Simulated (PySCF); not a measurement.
# C₇H₅NSi: what the fields show

```xyz
14

C     3.4125   -0.8708   -0.5146
C     2.2503   -0.6487   -0.7307
Si    0.4773   -0.3276   -1.0867
C    -0.2649    1.1298   -0.0452
C    -1.2461    1.9535   -0.6200
N    -2.0622    2.5912   -1.1185
C    -0.6911   -0.2960    0.3567
C    -2.0118   -0.7775    0.8583
C    -1.0239   -0.8388    1.7057
H     4.4283   -1.0611   -0.3174
H     0.0304   -0.5423   -2.4484
H     0.3794    1.6583    0.6510
H    -3.0375   -0.9087    0.6167
H    -0.6414   -1.0616    2.6710
```

Geometry: GFN2-xTB.

Method: CAM-B3LYP/def2-SVPD, SCF density, gas phase in PySCF 2.14.0.

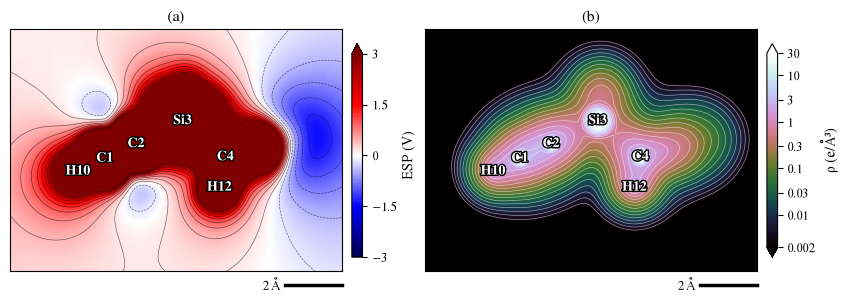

Figure 1. (a) electrostatic potential; (b) total electron density on the plane of atoms C2, Si3 and C4.

Q: Interpret the plot.

A:
- Atoms in the plane: C, Si and H.
- C–C (1.20 Å): ρ at the midpoint is about 2.8 e/Å³.
- C–Si (1.84 Å): ρ is about 0.96 e/Å³ halfway.
- C–H (1.05 Å): ρ is about 2.1 e/Å³ halfway.
- C–Si (1.94 Å): the density is about 0.77 e/Å³ at the midpoint.
- In this plane, outside the dense part of the molecule, the potential is most negative (−1.4 V) near N6, which lies off the plane.

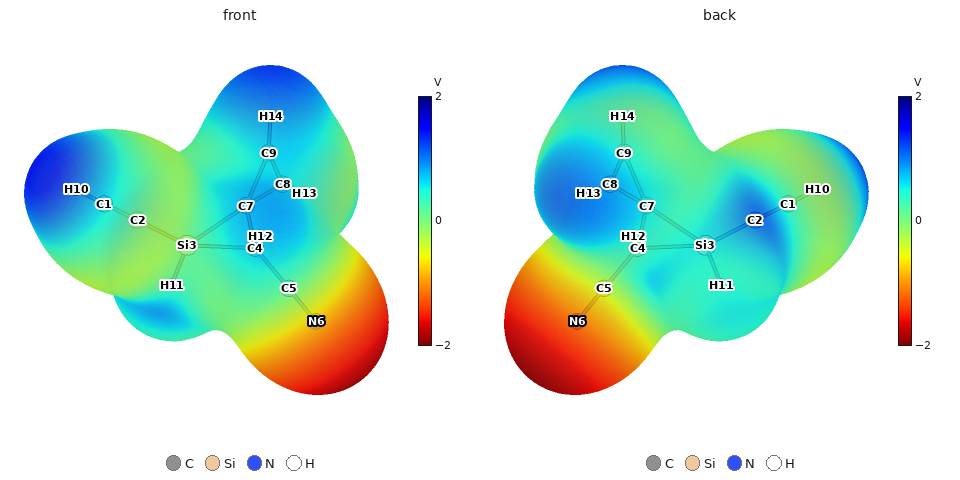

Figure 2. The electrostatic potential painted on the density surface at 0.001 e/bohr³, seen from the front and from behind; red is negative and blue positive.

Q: Which sites attract a positive test charge, and which a negative one?

A: A positive charge is drawn to the negative regions and a negative charge to the positive ones. The most negative region (about −1.9 V) lies over N6, the most positive (about +1.5 V) over H10. N6 is a likely acceptor of a hydrogen bond.

Timing: the TDDFT CAM-B3LYP/def2-SVPD run behind this (14 atoms in its input) took 2.1 min (wall time) on one thread of Arm Neoverse N1, with a peak memory of 1 GiB. The host was shared with other jobs, which can slow a run.
